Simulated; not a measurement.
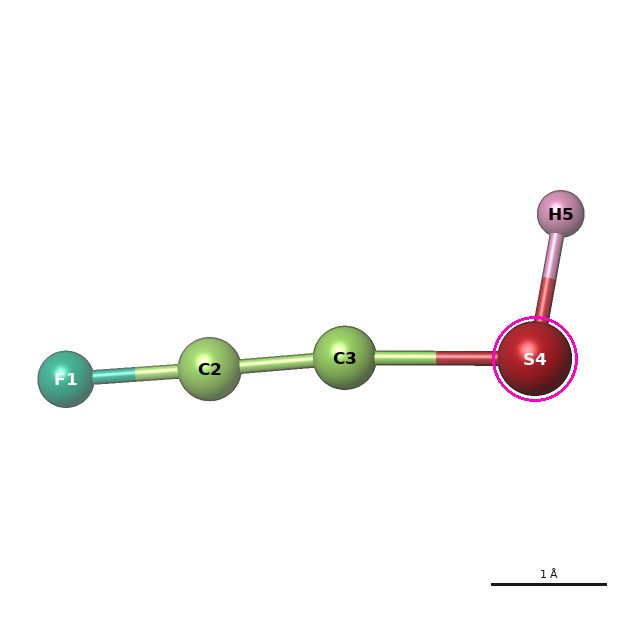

Orthographic view. Depth is shown by fading: the farther an atom, the more it takes the colour of the background. Computed geometry: PBE0-D4/def2-TZVP optimisation.

Q: Which atoms are bonded to the circled atom?

A: The circled atom is S4; it is bonded to C3, H5.

Q: Which two atoms are farthest apart in space?

A: F1 and H5, 4.57 Å.

Q: What is the shortest path along bonds from the circled atom to F1?

A: S4–C3–C2–F1, 3 bonds; through space the two are 4.15 Å apart.

Timing: the PBE0-D4/def2-TZVP relaxation behind this (5 atoms in its input) took 11 s of wall time on 2 threads of Arm Neoverse V2. The host was shared with other jobs. The program was a development build.
